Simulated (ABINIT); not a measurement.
# WS2 (Tungstenite): the gap under hydrostatic strain

Does PBE give the same change of gap under hydrostatic strain as G0W0? The case is WS2 (Tungstenite).

Program: ABINIT 10.8.3. Level of theory: PBE and many-body steps on it, plane waves. Results are calculated unless marked as measured.

## Step 1: Set-up

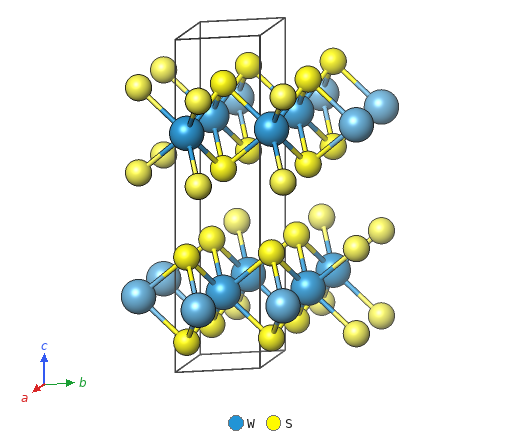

The cell as given, slightly off an axis (tungsten blue, sulfur yellow). 2×2×1 cells are drawn. Some periodic images of atoms are drawn too.

Geometry: measured (diffraction), ions relaxed with PBE. The runs that relaxed it are not among those shown. Spin-orbit coupling is left out unless a step names it.

## Step 2: Ground state

This step: ABINIT 10.8.3; DFT, PBE, plane waves, norm-conserving pseudopotentials.

The ground-state density comes first.

File run.abi:

```
acell 3*1.0 Angstrom
rprim 
  3.153199999992 0.000000000002 0.000000000000
  -1.576599999998 2.730751303206 0.000000000000
  0.000000000000 0.000000000000 12.323000000000
ntypat 2
znucl 74 16
natom 6
typat 1 1 2 2 2 2
xred 
  0.333333333333 0.666666666667 0.250000000000
  0.666666666667 0.333333333333 0.750000000000
  0.333333333333 0.666666666667 0.622042621447
  0.666666666667 0.333333333333 0.122042621447
  0.333333333333 0.666666666667 0.877957378553
  0.666666666667 0.333333333333 0.377957378553
pp_dirpath "pseudos"
pseudos "W.upf, S.upf"
ecut 31
ngkpt 6 6 2
nshiftk 1
shiftk 0 0 0
kptopt 1
chksymbreak 0
nband 33
occopt 1
tolvrs 1e-10
nstep 60
prtwf 0
optforces 0
optstress 0
indata_prefix "in"
outdata_prefix "out"
tmpdata_prefix "tmp"
```

Started as:

```
OMP_NUM_THREADS=1 mpirun -n 8 abinit run.abi > log
```

Numbers of over 12 decimals in the logs are rounded to 6 here.

What it wrote:

```text
.Version 10.8.3 of ABINIT. v10.8.2 released Aug 2026.

 Symmetries : space group P6_3/m m c (#194); Bravais hP (primitive hexag.)
================================================================================
 Values of the parameters that define the memory need of the present run
     intxc =       0    ionmov =       0      iscf =       7    lmnmax =       8
     lnmax =       8     mgfft =     120  mpssoang =       4    mqgrid =    5837
     natom =       6  nloc_mem =       1    nspden =       1   nspinor =       1
[...]
psp_core            :  4.31999703190776E+00
local_psp           : -1.72130289092539E+02
non_local_psp       :  3.11816416760251E+01
total_energy        : -1.96029644160369E+02
total_energy_eV     : -5.33423836291000E+03
band_energy         : -1.79455778869540E+01

== END DATASET(S) ==============================================================
================================================================================

 -outvars: echo values of variables after computation  --------
           etotal     -1.9602964416E+02
            nband          33
             nkpt          14
          spgroup         194
 [... the other variables as echoed above ...]

 Calculation completed.
```

The job ended after 24 s (8 MPI ranks of Arm Neoverse V2, shared host; peak memory 0.68 GiB).

This step gave:

* total energy: -5334.2384 eV
* gap: 0.9758 eV
* k of the valence top: 0, 0, 0
* k of the conduction bottom: 0.1667, 0.1667, 0
* least direct gap: 1.850 eV

The gap is indirect, with the least direct gap 0.87 eV higher.

## Step 3: Empty states on the mesh, 6×6×1 mesh, 168 bands

The sums over transitions need many empty states on a uniform mesh; this step solves for them.

run.abi, as its differences from that of step 2:

```diff
@@ -19,3 +19,3 @@
 ecut 31
-ngkpt 6 6 2
+ngkpt 6 6 1
 nshiftk 1
@@ -24,9 +24,10 @@
 chksymbreak 0
-nband 33
-occopt 1
-tolvrs 1e-10
+iscf -2
+irdden 1
+istwfk *1
+nband 168
+nbdbuf 14
+tolwfr 1e-09
 nstep 60
-prtwf 0
-optforces 0
-optstress 0
+prtvol 0
 indata_prefix "in"
```

Started as:

```
OMP_NUM_THREADS=1 mpirun -n 7 abinit run.abi > log
```

What it wrote:

```text
.Version 10.8.3 of ABINIT. v10.8.2 released Aug 2026.

 Symmetries : space group P6_3/m m c (#194); Bravais hP (primitive hexag.)
[... echo of the input left out ...]
== DATASET  1 ==================================================================
-   mpi_nproc: 7, omp_nthreads: 1 (-1 if OMP is not activated)

--- !DatasetInfo
iteration_state: {dtset: 1, }
dimensions: {natom: 6, nkpt: 7, mband: 168, nsppol: 1, nspinor: 1, nspden: 1, mpw: 5929, }
cutoff_energies: {ecut:  31.0, pawecutdg:  -1.0, }
[...]
2.41294    2.41764    2.41764    2.42669    2.44265    2.44872    2.45762    2.45762
   2.46063    2.46063    2.48226    2.49769    2.50604    2.53381    2.53992    2.54257
 prteigrs : prtvol=0 or 1, do not print more k-points.

== END DATASET(S) ==============================================================
================================================================================

 -outvars: echo values of variables after computation  --------
            nband         168
             nkpt           7
          spgroup         194
 [... the other variables as echoed above ...]

 Calculation completed.
```

Run time: 56 s. Hardware: 7 MPI ranks; peak memory 0.67 GiB; 6.1 min of CPU time.

Numbers from this step:

| Property | Result |
| --- | --- |
| gap | 0.9758 eV |
| k of the valence top | 0, 0, 0 |
| k of the conduction bottom | 0.1667, 0.1667, 0 |
| least direct gap | 1.850 eV |
| k points computed | 7 |
| lowest point of the top converged band, above the valence top | 53.6775 eV |

On this mesh the gap is 0.976 eV.

## Step 4: Screening, 6×6×1 mesh, 154 bands, screening to 163.3 eV

The RPA dielectric matrix is built and inverted for each q.

This step: RPA screening on PBE, plane waves, norm-conserving pseudopotentials.

run.abi, as its differences from that of step 3:

```diff
@@ -24,10 +24,11 @@
 chksymbreak 0
-iscf -2
-irdden 1
 istwfk *1
-nband 168
-nbdbuf 14
-tolwfr 1e-09
-nstep 60
-prtvol 0
+occopt 1
+irdwfk 1
+optdriver 3
+nband 154
+ecuteps 6
+inclvkb 2
+awtr 1
+symchi 1
 indata_prefix "in"
```

Started as:

```
OMP_NUM_THREADS=1 mpirun -n 8 abinit run.abi > log
```

What it wrote:

```text
.Version 10.8.3 of ABINIT. v10.8.2 released Aug 2026.

 Symmetries : space group P6_3/m m c (#194); Bravais hP (primitive hexag.)
[... echo of the input left out ...]
== DATASET  1 ==================================================================
-   mpi_nproc: 8, omp_nthreads: 1 (-1 if OMP is not activated)

--- !DatasetInfo
iteration_state: {dtset: 1, }
dimensions: {natom: 6, nkpt: 7, mband: 154, nsppol: 1, nspinor: 1, nspden: 1, mpw: 5929, }
cutoff_energies: {ecut:  31.0, pawecutdg:  -1.0, }
[...]
--------------------------------------------------------------------------------
[... chi0 elements left out ...]
 For q-point:  0.000010 0.000020 0.000030
  dielectric constant =  13.4861
  dielectric constant without local fields =  15.0807

  Average fulfillment of the sum rule on Im[epsilon] for q-point    1 :     81.00  [%]
[... wings left out ...]
  q-point number  2        q = ( 0.166667, 0.000000, 0.000000) [r.l.u.]
--------------------------------------------------------------------------------
[... chi0 elements left out ...]
  Average fulfillment of the sum rule on Im[epsilon] for q-point    2 :     83.96  [%]

 [... 5 further q-points ...]
```

Run time: 1.9 min. Hardware: 8 MPI ranks; peak memory 2.7 GiB; 14 min of CPU time.

Numbers from this step:

| Quantity | Value |
| --- | --- |
| ε∞ with local fields, on this mesh, along the program's q direction | 13.49 |
| the same without local fields | 15.08 |
| plasma frequency | 25.99 eV |
| plane waves in the screening matrix | 523 |

Local fields lower ε∞ by 11 %. On a Γ-centred mesh this coarse the value itself is usually too large, while a short band sum pulls it down.

## Step 5: G0W0, strain +0 %

The self-energy is evaluated for the states that the input lists, and the levels follow from it, in one-shot runs by the linearised quasiparticle equation.

This step: G0W0 on PBE, plane waves, norm-conserving pseudopotentials.

run.abi, as its differences from that of step 4:

```diff
@@ -27,8 +27,19 @@
 irdwfk 1
-optdriver 3
+optdriver 4
 nband 154
+gwcalctyp 0
+ecutsigx 31
+symsigma 1
+nkptgw 3
+kptgw 
+  0.0000000000 0.0000000000 0.0000000000
+  0.1666666667 0.1666666667 0.0000000000
+  0.3333333333 0.3333333333 0.0000000000
+bdgw 
+  25 28
+  25 28
+  25 28
 ecuteps 6
-inclvkb 2
-awtr 1
-symchi 1
+irdscr 1
+ppmodel 1
 indata_prefix "in"
```

What it wrote:

```text
.Version 10.8.3 of ABINIT. v10.8.2 released Aug 2026.

 Symmetries : space group P6_3/m m c (#194); Bravais hP (primitive hexag.)
[... echo of the input left out ...]
== DATASET  1 ==================================================================
-   mpi_nproc: 8, omp_nthreads: 1 (-1 if OMP is not activated)

--- !DatasetInfo
iteration_state: {dtset: 1, }
dimensions: {natom: 6, nkpt: 7, mband: 154, nsppol: 1, nspinor: 1, nspden: 1, mpw: 5929, }
cutoff_energies: {ecut:  31.0, pawecutdg:  -1.0, }
electrons: {nelect:   5.20000000E+01, charge:   0.00000000E+00, occopt:   1.00000000E+00, tsmear:   1.00000000E-02, }

 SIGMA: Calculation of the GW corrections

 Based on a program developped by R.W. Godby, V. Olevano, G. Onida, and L. Reining.
 Incorporated in ABINIT by V. Olevano, G.-M. Rignanese, and M. Torrent.
.Using double precision arithmetic ; gwpc =  8

[... cell and pseudopotentials left out ...]
--------------------------------------------------------------------------------

 ==== K-mesh for the wavefunctions ====
 Number of points in the irreducible wedge :     7
[... list of points left out ...]
 Together with 24 symmetry operations and time-reversal symmetry
 yields    36 points in the full Brillouin Zone.

 ==== Q-mesh for screening function ====
 Number of points in the irreducible wedge :     7
[... list of points left out ...]
 Together with 24 symmetry operations and time-reversal symmetry
 yields    36 points in the full Brillouin Zone.

 vcoul_init : cutoff-mode = AUXILIARY_FUNCTION
 q-points for optical limit:   1
     1)      0.000010    0.000020    0.000030
 setmesh: FFT mesh size selected  =    25x   25x  120
          total number of points  =        75000

 Number of electrons calculated from density =   52.0000; Expected =   52.0000
 average of density, n =  0.072620
 r_s =    1.4869
 omega_plasma =   25.9946 [eV]

 === KS Band Gaps ===
  >>>> For spin  1
   Minimum direct gap =   1.8494 [eV], located at k-point      :   0.3333  0.3333  0.0000
   Fundamental gap    =   0.9758 [eV], Top of valence bands at :   0.0000  0.0000  0.0000
                                       Bottom of conduction at :   0.1667  0.1667  0.0000
 SIGMA fundamental parameters:
 PLASMON POLE MODEL  1
 number of plane-waves for SigmaX                 5885
 number of plane-waves for SigmaC and W            523
 number of plane-waves for wavefunctions          5885
 number of bands                                   154
 number of independent spin polarizations            1
 number of spinorial components                      1
 number of k-points in IBZ                           7
 number of q-points in IBZ                           7
 number of symmetry operations                      24
 number of k-points in BZ                           36
 number of q-points in BZ                           36
 number of frequencies for dSigma/dE                 9
 frequency step for dSigma/dE [eV]                0.25
 number of omega for Sigma on real axis              0
 max omega for Sigma on real axis  [eV]           0.00
 zcut for avoiding poles [eV]                     0.10

 EPSILON^-1 parameters (SCR file):
 dimension of the eps^-1 matrix on file            523
 dimension of the eps^-1 matrix used               523
 number of plane-waves for wavefunctions          5885
 number of bands                                   154
 number of q-points in IBZ                           7
 number of frequencies                               2
 number of real frequencies                          1
 number of imag frequencies                          1

 matrix elements of self-energy operator (all in [eV])

 Perturbative Calculation

--- !SelfEnergy_ee
iteration_state: {dtset: 1, }
kpoint     : [   0.000,    0.000,    0.000, ]
spin       : 1
KS_gap     :    2.324
QP_gap     :    2.789
Delta_QP_KS:    0.464
data: !SigmaeeData |
     Band     E0 <VxcDFT>   SigX SigC(E0)      Z dSigC/dE  Sig(E)    E-E0       E
       25   8.268 -14.461 -15.583   1.299   0.789  -0.268 -14.322   0.139   8.408
       26   9.494 -15.586 -16.105   0.819   0.786  -0.272 -15.350   0.237   9.731
       27  11.819 -15.231 -10.558  -3.785   0.789  -0.267 -14.530   0.701  12.519
[...]
--- !SelfEnergy_ee
iteration_state: {dtset: 1, }
kpoint     : [   0.167,    0.167,    0.000, ]
spin       : 1
KS_gap     :    2.462
QP_gap     :    2.826
Delta_QP_KS:    0.365
data: !SigmaeeData |
     Band     E0 <VxcDFT>   SigX SigC(E0)      Z dSigC/dE  Sig(E)    E-E0       E
[...]
--- !SelfEnergy_ee
iteration_state: {dtset: 1, }
kpoint     : [   0.333,    0.333,    0.000, ]
spin       : 1
KS_gap     :    1.849
QP_gap     :    2.452
Delta_QP_KS:    0.603
data: !SigmaeeData |
     Band     E0 <VxcDFT>   SigX SigC(E0)      Z dSigC/dE  Sig(E)    E-E0       E
[...]
27  10.835 -16.370 -11.956  -3.331   0.791  -0.264 -15.513   0.857  11.692
       28  10.835 -16.370 -11.956  -3.331   0.791  -0.264 -15.513   0.857  11.692

== END DATASET(S) ==============================================================
================================================================================

 -outvars: echo values of variables after computation  --------
           etotal      0.0000000000E+00
            nband         154
             nkpt           7
          spgroup         194
 [... the other variables as echoed above ...]

 Calculation completed.
```

The job ended after 40 s (8 MPI ranks; peak memory 2.4 GiB).

Numbers from this step:

* G0W0 gap on the points computed: 1.302 eV
* starting gap on the mesh: 0.9758 eV
* k of the valence top: 0, 0, 0
* k of the conduction bottom: 0.1667, 0.1667, 0
* Z at the valence top: 0.786
* Z at the conduction bottom: 0.795
* least direct G0W0 gap on the computed points: 2.453 eV

The gap on the mesh goes from 0.98 eV to 1.30 eV, a correction of +0.33 eV.

## Step 6: G0W0, strain -1 %

The cell differs from the one that the last finished run ended in (a 3.153 → 3.122 Å, b 3.153 → 3.122 Å, c 12.323 → 12.200 Å).

File run.abi:

```
acell 3*1.0 Angstrom
rprim 
  3.121667999993 0.000000000002 0.000000000000
  -1.560833999998 2.703443790174 0.000000000000
  0.000000000000 0.000000000000 12.199770000000
ntypat 2
znucl 74 16
natom 6
typat 1 1 2 2 2 2
xred 
  0.333333333333 0.666666666667 0.250000000000
  0.666666666667 0.333333333333 0.750000000000
  0.333333333333 0.666666666667 0.619984351376
  0.666666666667 0.333333333333 0.119984351376
  0.333333333333 0.666666666667 0.880015648624
  0.666666666667 0.333333333333 0.380015648624
pp_dirpath "pseudos"
pseudos "W.upf, S.upf"
ecut 31
ngkpt 6 6 1
nshiftk 1
shiftk 0 0 0
kptopt 1
chksymbreak 0
istwfk *1
occopt 1
irdwfk 1
optdriver 4
nband 151
gwcalctyp 0
ecutsigx 31
symsigma 1
nkptgw 3
kptgw 
  0.0000000000 0.0000000000 0.0000000000
  0.1666666667 0.1666666667 0.0000000000
  0.3333333333 0.3333333333 0.0000000000
bdgw 
  25 28
  25 28
  25 28
ecuteps 6
irdscr 1
ppmodel 1
indata_prefix "in"
outdata_prefix "out"
tmpdata_prefix "tmp"
```

What it wrote:

```text
.Version 10.8.3 of ABINIT. v10.8.2 released Aug 2026.

 Symmetries : space group P6_3/m m c (#194); Bravais hP (primitive hexag.)
[... echo of the input left out ...]
== DATASET  1 ==================================================================
-   mpi_nproc: 8, omp_nthreads: 1 (-1 if OMP is not activated)

--- !DatasetInfo
iteration_state: {dtset: 1, }
dimensions: {natom: 6, nkpt: 7, mband: 151, nsppol: 1, nspinor: 1, nspden: 1, mpw: 5811, }
cutoff_energies: {ecut:  31.0, pawecutdg:  -1.0, }
[...]
Band     E0 <VxcDFT>   SigX SigC(E0)      Z dSigC/dE  Sig(E)    E-E0       E
[...]
27  11.423 -16.445 -11.965  -3.383   0.793  -0.261 -15.575   0.871  12.293
       28  11.423 -16.445 -11.965  -3.383   0.793  -0.261 -15.575   0.871  12.293

== END DATASET(S) ==============================================================
================================================================================

 -outvars: echo values of variables after computation  --------
           etotal      0.0000000000E+00
            nband         151
             nkpt           7
          spgroup         194
 [... the other variables as echoed above ...]

 Calculation completed.
```

The job ended after 36 s (8 MPI ranks; peak memory 2.3 GiB; 4.5 min of CPU time).

This step gave:

* G0W0 gap on the points computed: 1.252 eV
* starting gap on the mesh: 0.9211 eV
* k of the valence top: 0, 0, 0
* k of the conduction bottom: 0.1667, 0.1667, 0
* least direct G0W0 gap on the computed points: 2.595 eV

The gap on the mesh goes from 0.92 eV to 1.25 eV, a correction of +0.33 eV.

Ground state, empty states and screening of this cell were made anew, as for the first cell; those steps are not shown. Geometry: measured (diffraction), hydrostatic strain, ions relaxed with PBE.

## Step 7: G0W0, strain +1 %

The cell differs from the one that the last finished run ended in (a 3.122 → 3.185 Å, b 3.122 → 3.185 Å, c 12.200 → 12.446 Å).

File run.abi:

```
acell 3*1.0 Angstrom
rprim 
  3.184731999992 0.000000000002 0.000000000000
  -1.592365999998 2.758058816238 0.000000000000
  0.000000000000 0.000000000000 12.446230000000
ntypat 2
znucl 74 16
natom 6
typat 1 1 2 2 2 2
xred 
  0.333333333333 0.666666666667 0.250000000000
  0.666666666667 0.333333333333 0.750000000000
  0.333333333333 0.666666666667 0.624101902670
  0.666666666667 0.333333333333 0.124101902670
  0.333333333333 0.666666666667 0.875898097330
  0.666666666667 0.333333333333 0.375898097330
pp_dirpath "pseudos"
pseudos "W.upf, S.upf"
ecut 31
ngkpt 6 6 1
nshiftk 1
shiftk 0 0 0
kptopt 1
chksymbreak 0
istwfk *1
occopt 1
irdwfk 1
optdriver 4
nband 158
gwcalctyp 0
ecutsigx 31
symsigma 1
nkptgw 3
kptgw 
  0.0000000000 0.0000000000 0.0000000000
  0.1666666667 0.1666666667 0.0000000000
  0.3333333333 0.3333333333 0.0000000000
bdgw 
  25 28
  25 28
  25 28
ecuteps 6
irdscr 1
ppmodel 1
indata_prefix "in"
outdata_prefix "out"
tmpdata_prefix "tmp"
```

What it wrote:

```text
.Version 10.8.3 of ABINIT. v10.8.2 released Aug 2026.

 Symmetries : space group P6_3/m m c (#194); Bravais hP (primitive hexag.)
[... echo of the input left out ...]
== DATASET  1 ==================================================================
-   mpi_nproc: 8, omp_nthreads: 1 (-1 if OMP is not activated)

--- !DatasetInfo
iteration_state: {dtset: 1, }
dimensions: {natom: 6, nkpt: 7, mband: 158, nsppol: 1, nspinor: 1, nspden: 1, mpw: 6123, }
cutoff_energies: {ecut:  31.0, pawecutdg:  -1.0, }
[...]
Band     E0 <VxcDFT>   SigX SigC(E0)      Z dSigC/dE  Sig(E)    E-E0       E
[...]
27  10.268 -16.299 -11.949  -3.287   0.788  -0.268 -15.461   0.838  11.106
       28  10.268 -16.299 -11.949  -3.287   0.788  -0.268 -15.461   0.838  11.106

== END DATASET(S) ==============================================================
================================================================================

 -outvars: echo values of variables after computation  --------
           etotal      0.0000000000E+00
            nband         158
             nkpt           7
          spgroup         194
 [... the other variables as echoed above ...]

 Calculation completed.
```

Run time: 43 s. Hardware: 8 MPI ranks; peak memory 2.5 GiB; 5.4 min of CPU time.

Numbers from this step:

- G0W0 gap on the points computed: 1.345 eV
- starting gap on the mesh: 1.023 eV
- k of the valence top: 0, 0, 0
- k of the conduction bottom: 0.1667, 0.1667, 0
- least direct G0W0 gap on the computed points: 2.315 eV

The gap on the mesh goes from 1.02 eV to 1.35 eV, a correction of +0.32 eV.

Again on this cell's own states.

(Continued in part 2 of 2.)

[Paths, hosts, dates, memory and timing lines, banners, echoed tables and standing remarks are left out of the program output.]

[Logs are printed without paths, hosts, clocks, repeated set-up lines and the standing remarks that a program may print on its own settings, such as how far it seeks lower states.]

[Runs of the session that timed out or met a known fault of the program may be left out.]

[Hosts, paths, dates, database ids (printed as entryN), source tags and the programs' standing remarks are cut or masked in the printed files.]

[G0W0 gaps are taken among the corrected bands and points alone; a level outside them can change the order at an edge.]

[Where the unnamed code stands beside ABINIT at settings called matched, ABINIT's density can come from a denser mesh and the files from another edition; pairs whose starting gaps differed by over 0.03 eV were left out, so agreement reads better than it is.]
